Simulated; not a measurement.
# CH4Si: atomisation energy

Wanted for CH4Si: an atomisation energy.

Computed with an electronic-structure code, driven from Python. Level of theory: CCSD(T)/6-31G*.

### Step 1. The structure

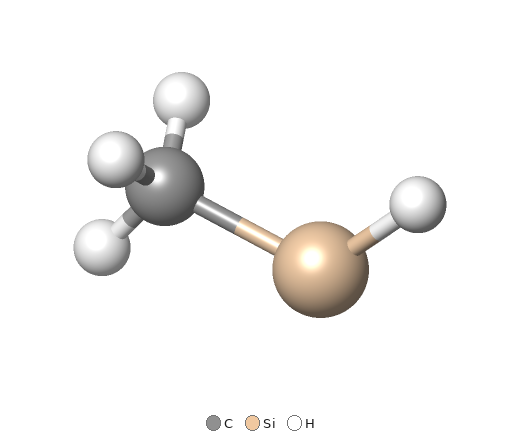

The structure that the script starts from, seen from a chosen angle (carbon grey, silicon light orange, hydrogen white).

No structure file is read: the coordinates are typed or built in the script.

### Step 2. The script

Input file ch4si.py:

```python
"""Atomisation energy of CH4Si at the given geometry."""

from collections import Counter
from dataclasses import dataclass

import dft as az


@dataclass(frozen=True)
class RunConfig:
    basis_set: str = "6-31G*"
    method: str = "ccsd_t"


settings = RunConfig()


def single_point(molecule, charge=0, unpaired=0):
    calc = (
        molecule.calculation()
        .basis(gaussian=settings.basis_set)  # the orbital basis, by name
        .correlation(settings.method)  # correlation on top of the mean field
    )
    if charge:
        calc = calc.charge(charge)
    if unpaired:
        calc = calc.spin("collinear", total=unpaired)
    return calc.run().report["free_energy_ev"]


def main() -> None:
    molecule = (
        az.Crystal.molecule()
        .atom("C", (-0.14285, -0.38469, -0.43893))
        .atom("Si", (0.76864, 0.3435, 1.06294))
        .atom("H", (-1.19993, -0.51693, -0.21789))
        .atom("H", (0.26747, -1.35059, -0.71579))
        .atom("H", (-0.05776, 0.27762, -1.29798))
        .atom("H", (0.36443, 1.6311, 1.60766))
    )

    # unpaired electrons of the ground-state atoms
    unpaired = {"C": 2, "Si": 2, "H": 1}
    counts = Counter(site.symbol for site in molecule.cartesian_sites)
    atom_energy = {s: single_point(az.Crystal.molecule().atom(s, (0, 0, 0)), 0, unpaired[s]) for s in counts}
    whole = single_point(molecule, 0, 0)
    for s, e in atom_energy.items():
        print(f"{s:2s} x{counts[s]}  {e:14.5f} eV")
    print(f"CH4Si: {whole:.5f} eV")
    split = sum(counts[s] * e for s, e in atom_energy.items()) - whole
    print(f"atomisation energy (no zero-point term): {split:.3f} eV, {split / sum(counts.values()):.3f} eV an atom")


if __name__ == "__main__":
    main()
```

### Step 3. The input behind the calls

The package turns the script's settings into the engine's input (first run):

```yaml
crystal:
  periodic: [false, false, false]
  atoms:
    - { symbol: C, position_ang: [0.0, 0.0, 0.0] }
basis:
  gaussian:
    orbitals: "6-31G*"
magnetization:
  spin_polarized: true
  initial_magnetization: 2.0
correlation:
  method: ccsd_t
```

### Step 4. Launch

Command:

```
$ python ch4si.py
```

Log:

```text
C  x1     -1027.30433 eV
Si x1     -7861.07413 eV
H  x4       -13.55761 eV
CH4Si: -8959.88739 eV
atomisation energy (no zero-point term): 17.278 eV, 2.880 eV an atom
```

It took 1.2 s on 1 thread of Arm Neoverse V1, shared host; peak memory 0.15 GiB.

### Step 5. What changed from run to run

The engine's inputs for the other runs:

Run 2, against run 1:

```diff
@@ -4 +4 @@
-    - { symbol: C, position_ang: [0.0, 0.0, 0.0] }
+    - { symbol: Si, position_ang: [0.0, 0.0, 0.0] }
```

Run 3, against run 1:

```diff
@@ -4 +4 @@
-    - { symbol: C, position_ang: [0.0, 0.0, 0.0] }
+    - { symbol: H, position_ang: [0.0, 0.0, 0.0] }
@@ -10 +10 @@
-  initial_magnetization: 2.0
+  initial_magnetization: 1.0
```

Run 4, against run 1:

```diff
@@ -4 +4,6 @@
-    - { symbol: C, position_ang: [0.0, 0.0, 0.0] }
+    - { symbol: C, position_ang: [-0.14285, -0.38469, -0.43893] }
+    - { symbol: Si, position_ang: [0.76864, 0.3435, 1.06294] }
+    - { symbol: H, position_ang: [-1.19993, -0.51693, -0.21789] }
+    - { symbol: H, position_ang: [0.26747, -1.35059, -0.71579] }
+    - { symbol: H, position_ang: [-0.05776, 0.27762, -1.29798] }
+    - { symbol: H, position_ang: [0.36443, 1.6311, 1.60766] }
@@ -8,3 +12,0 @@
-magnetization:
-  spin_polarized: true
-  initial_magnetization: 2.0
```

Lines on the test bed's own set-up are left out of the output.

### Step 6. What each run gave

From the records of these 4 runs:

| run | system | unpaired or total moment | energy (eV) | <S²> | iterations in all | CPU time (s) |
| --- | --- | --- | --- | --- | --- | --- |
| 1 | C | 2 | -1027.3043 | 2.00 | 66 | 0.16 |
| 2 | Si | 2 | -7861.0741 | 2.01 | 66 | 0.19 |
| 3 | H | 1 | -13.5576 | 0.75 | 14 | 0.03 |
| 4 | CH4Si | not set | -8959.8874 | 0.00 | 21 | 0.38 |

Totals carry meaning only in balanced differences at one level of theory.

### Step 7. Results

| quantity | value |
| --- | --- |
| atomisation energy, no zero point | 17.278 eV |
| runs compared | 4 |

What this shows: Zero-point motion and spin-orbit terms of the atoms are left out, and both would lower it. 17.278 eV from the electronic energies, without the zero-point term. The geometry is a force-field or estimated start, not a minimum of this method, and the basis set is short of its limit. All parts are taken at fixed geometry, without zero-point energy. In double-zeta sets correlated atomisation energies come out some 10 to 15 % low.
